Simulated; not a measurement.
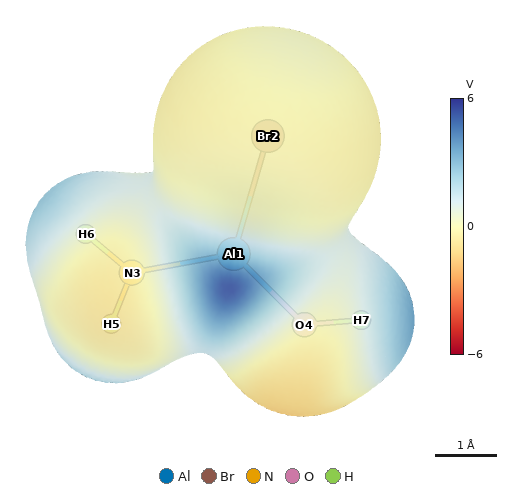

Figure 1: AlBrH$_{3}$NO (SMILES [NH2][Al]([OH])[Br]). The electrostatic potential painted on the density surface at 0.004 e/bohr³, seen at a tilt; the colour scale runs from red (negative) to blue (positive).

Geometry: PBE0-D3(BJ)/def2-SVP.

All numbers below come from isolated molecule in a Gaussian basis; Kohn-Sham density functional theory, functional PBE0.

| atom | x (Å) | y (Å) | z (Å) |
| --- | --- | --- | --- |
| Al | -0.1078 | 0.0452 | -0.4346 |
| Br | -0.4630 | -0.7664 | -2.5103 |
| N | -0.9951 | 1.4643 | 0.0937 |
| O | 0.9969 | -0.6874 | 0.6219 |
| H | -0.8966 | 1.8928 | 1.0065 |
| H | -1.6723 | 1.9651 | -0.4683 |
| H | 1.5262 | -1.4614 | 0.4274 |

Which sites attract a positive test charge, and which a negative one?

Answer. A positive charge is drawn to the negative regions and a negative charge to the positive ones. The most negative region (about −1.5 V, or −35 kcal/mol for a unit charge) lies over O4, the most positive (about +5.1 V, or +118 kcal/mol for a unit charge) over Al1. Br2 shows a σ-hole: about +0.3 V, or +7 kcal/mol for a unit charge at the tip opposite its bond, against about −0.3 V on its flanks. O4 is a likely acceptor of a hydrogen bond.

What dipole moment does the calculation give?

Answer. Its dipole moment is 0.93 D.

Cost: the run behind this (7 atoms in its input) took 6.3 s (wall time) on 2 threads of Intel Xeon Platinum 8375C (Ice Lake). Launch command: `dft run input.yaml --threads 2 --pin off --max-ram 4350MiB --events-out events.jsonl --progress --plain --runs-dir runs`. The host was shared with other jobs. The program was a development build.
